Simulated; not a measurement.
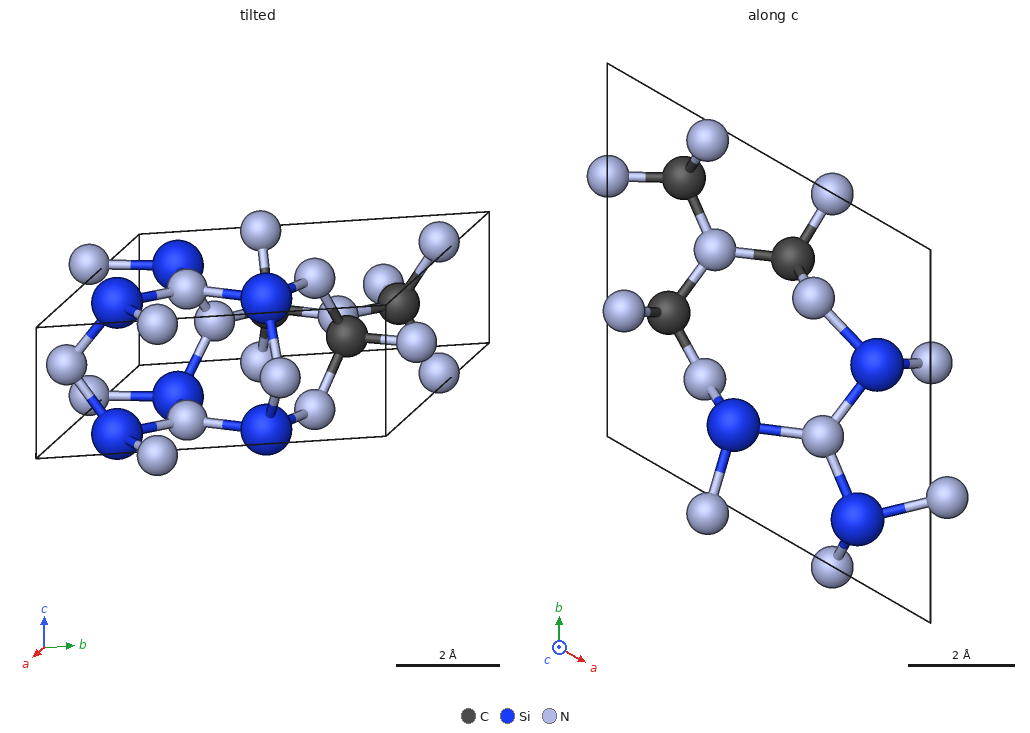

The figure gives a ball-and-stick picture of the atoms, viewed slightly off an axis and along the c axis. Lines trace the edges of the conventional unit cell.

Si3C3N8, space group P-6 (No. 174), a = 7.042 Å, b = 7.042 Å, c = 2.668 Å, α = 90.00°, β = 90.00°, γ = 120.00°. Starting structure: a structure type filled with these elements by a generator (whether the compound takes this form wasn't checked). Earlier steps of the study may have refined or changed the cell and positions. It was run through an electronic-structure code as a DFT input.

This one geometry was computed with an electronic-structure code (DFT, plane waves, PAW) at four levels of theory: PBE0, r2SCAN, PBE and HSE06. It was relaxed beforehand with r2SCAN.

Which level gives the highest pressure at this volume, and what does that say about its equilibrium volume?

Answer. Highest: PBE (5.7 GPa), which points to the largest equilibrium volume. Lowest, with the smallest volume: PBE0 (-3.2 GPa) and HSE06 (-3.1 GPa). Levels within 0.5 GPa of each other can't be told apart.

How does the band gap change with the level of theory?

Answer. PBE: a gap of 2.29 eV, indirect; r2SCAN: a gap of 2.67 eV, indirect; HSE06: a gap of 3.78 eV, indirect; PBE0: a gap of 4.55 eV, indirect.

Collect the results in a table.

Answer.
| level | cutoff (eV) | k-mesh of the run's cell | gap (eV) | pressure (GPa) |
| --- | --- | --- | --- | --- |
| PBE0 | 420 | 3×3×6 | 4.55 | -3.2 |
| r2SCAN | 500 | 6×6×10 | 2.67 | 0.0 |
| PBE | 420 | 6×6×10 | 2.29 | 5.7 |
| HSE06 | 420 | 3×3×6 | 3.78 | -3.1 |

Gaps are taken on the k-mesh, the band path or extra points of each run.

Wall time of the runs with 14 atoms in the input: PBE band structure, 3.4 s; r2SCAN single point, 5.6 s; HSE06 single point, 36 s; PBE0 single point, 57 s. They ran on one NVIDIA H100 GPU, with 2 threads of AMD EPYC 7R13 (Zen 3). The times give a sense of scale, and aren't a controlled comparison. The hosts were shared with other jobs. The program was a development build.
